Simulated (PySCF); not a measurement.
# BH₃: frequency calculation

System: BH₃.
Method: RKS PBE0-D4/def2-TZVP, density fitting (PySCF 2.14.0).

The geometry comes from this level: PBE0-D4/def2-TZVP.

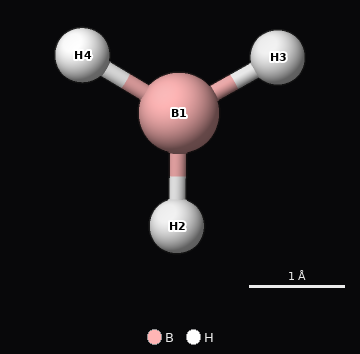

Fig. 1: The structure as given in the input (ball-and-stick view, seen on its broad side; atoms are numbered from 1 in the order of the input).

Summary:

| quantity | value |
| --- | --- |
| outcome | converged |
| total energy | −722.9065 eV |
| hardware | 4 threads of AMD EPYC, 180 GiB of memory available, shared host |
| wall time | 15 s (CPU time 48 s) |
| peak memory | 0.72 GiB |

Input:
```python
import json, numpy as np
from pyscf import gto, scf, dft, mp, cc
EV, BOHR = 27.211386245988, 0.529177210903
mol = gto.M(atom="""
B -0.285591 -0.756906 -0.256183
H -1.265767 -0.087241 -0.135734
H 0.290606 -0.788900 -1.300794
H 0.118496 -1.394925 0.667849
""", basis="def2-tzvp", charge=0, spin=0, max_memory=7225, verbose=0)
def mean_field(mol, dm=None):
    mf = dft.RKS(mol, xc="pbe0").density_fit()
    mf.conv_tol = 1e-9; mf.grids.level = 4
    mf.kernel(dm0=dm)
    if not mf.converged: mf = mf.newton().run(mf.mo_coeff, mf.mo_occ)
    assert mf.converged
    return mf
def d4(mol):
    from pyscf.dispersion.dftd4 import DFTD4Dispersion
    real = gto.M(atom=[(mol.atom_pure_symbol(i), mol.atom_coord(i)) for i in range(4)], unit='B', charge=mol.charge, spin=None, basis='def2-svp', verbose=0)
    r = DFTD4Dispersion(real, xc="pbe0", atm=True).get_dispersion(grad=True); return r["energy"], r["gradient"]
def energy_and_gradient(mol, dm=None):
    mf = mean_field(mol, dm); e, g = d4(mol)
    return mf, (mf.e_tot + e) * EV, (mf.nuc_grad_method().kernel()[:4] + g) * EV / BOHR
out = {}
from pyscf.hessian import thermo
mf = mean_field(mol); n = mol.natm; h = mf.Hessian().kernel(); x0 = mol.atom_coords()
for i in range(n):
    for a in range(3):
        g = []
        for s in (1, -1):
            x = x0.copy(); x[i, a] += s * 0.005; g.append(d4(mol.set_geom_(x, unit='B', inplace=False))[1])
        h[i, :, a, :] += (g[0] - g[1]) / 0.01
w = thermo.harmonic_analysis(mol, h, imaginary_freq=False)['freq_wavenumber']; r = w[w > 0] * 1.239842e-4; T = [298.15, 498.15, 698.15, 898.15]
print("Vibrations: " + " ".join(f"{a:.2f}" for a in w) + f" cm⁻¹, zero-point energy {r.sum() / 2:.6f} eV")
A = [r.sum() / 2 + 8.617333e-5 * t * np.log(1 - np.exp(-r / 8.617333e-5 / t)).sum() for t in T]
out.update(energy=(mf.e_tot + d4(mol)[0]) * EV, converged=True, hessian=(h.transpose(0, 2, 1, 3).reshape(3 * n, -1) * EV / BOHR**2).round(5).tolist(), temperatures=T, free_energy=A)
out['s2'] = mf.spin_square()[0]; out['nelec'] = mol.nelec
print(f"Total energy {out['energy']:.6f} eV, <S^2> {out['s2']:.4f}")
json.dump(out, open("out.json", "w"), default=float)
```

Launched with:
```bash
OMP_NUM_THREADS=4 python run.py
```

The program's output:
```
Vibrations: 1146.99 1189.64 1189.89 2556.85 2696.67 2697.69 cm⁻¹, zero-point energy 0.711528 eV
Total energy -722.906479 eV, <S^2> 0.0000
```

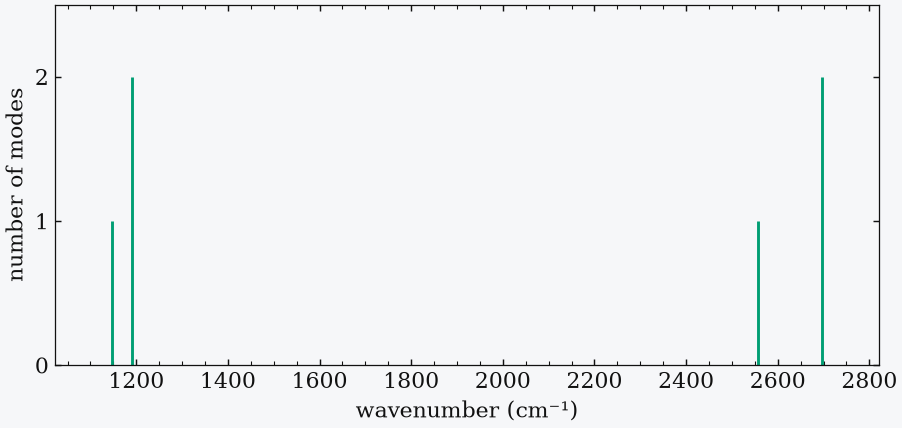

Fig. 2: Harmonic vibrational wavenumbers from the force constants; neighbouring modes closer than 7 cm⁻¹ are counted in one stick. 6 modes from 1147 to 2698 cm⁻¹, none imaginary.
